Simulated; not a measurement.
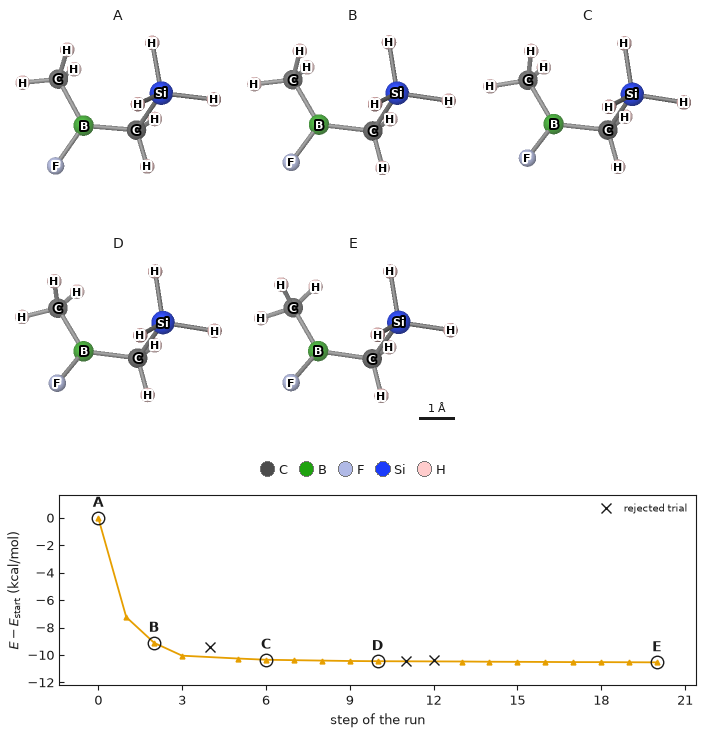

Frames of a relaxation of C2H8BFSi (coarse preliminary run), marked on the history of the run. A ball-and-stick model, seen at a tilt.

The start comes from a force field.

Theory: RKS PBE-D4/def2-SVP. (force threshold 0.03 eV/Å; at most 200 steps)

What happens along the run?

Answer. Over 17 accepted moves (20 points after the start) the energy falls by 10.5 kcal/mol. Largest force component: 2.6 eV/Å at the start, 0.024 eV/Å at the end. The line search rejected the trial steps at points 4, 11, 12 of the run, counted from 0. The forces were under the threshold at step 13 (counted from 0), but the run went on from there. The largest move after the best rigid fit is that of an H atom, 0.63 Å. Largest moves by element: H 0.63 Å, F 0.55 Å, B 0.09 Å, C 0.08 Å, Si 0.08 Å. Near-neighbour distances that change, for instance: B–F 1.434 → 1.351 Å, C–H 1.190 → 1.110 Å, C–H 1.036 → 1.110 Å, C–Si 1.850 → 1.903 Å. Among the angles between lasting bonds that change: B–C–H 108.3° → 114.3°, B–C–Si 114.5° → 109.8°, H–C–H 105.4° → 109.5°. Among other motions, groups turn about B–C by about 45°. The run took 15 s on 4 threads of Intel Xeon 6975P-C (shared host). From step 0 to 2: the F atom moves most (0.12 Å), energy −9.11 kcal/mol. From step 2 to 6: the F atom moves most (0.28 Å), energy −1.23 kcal/mol. From step 6 to 10: H atoms move most (0.21 Å), energy −0.11 kcal/mol. From step 10 to 20: H atoms move most (0.25 Å), energy −0.08 kcal/mol.

| step | E − E(0), kcal/mol | largest force component, eV/Å | note |
| --- | --- | --- | --- |
| 0 | 0.00 | 2.6330 |  |
| 1 | -7.23 | 2.0495 |  |
| 2 | -9.11 | 0.9572 |  |
| 3 | -10.05 | 0.1902 |  |
| 4 | -9.38 | 0.4708 | rejected |
| 5 | -10.26 | 0.0901 |  |
| 6 | -10.35 | 0.0501 |  |
| 7 | -10.38 | 0.1511 |  |
| 8 | -10.41 | 0.0659 |  |
| 9 | -10.44 | 0.0446 |  |
| 10 | -10.45 | 0.0870 |  |
| 11 | -10.45 | 0.1844 | rejected |
| 12 | -10.36 | 0.2025 | rejected |
| 13 | -10.47 | 0.0150 |  |
| 14 | -10.49 | 0.0542 |  |
| 15 | -10.50 | 0.0819 |  |
| 16 | -10.51 | 0.0744 |  |
| 17 | -10.52 | 0.0675 |  |
| 18 | -10.52 | 0.0917 |  |
| 19 | -10.53 | 0.0695 |  |
| 20 | -10.54 | 0.0237 |  |
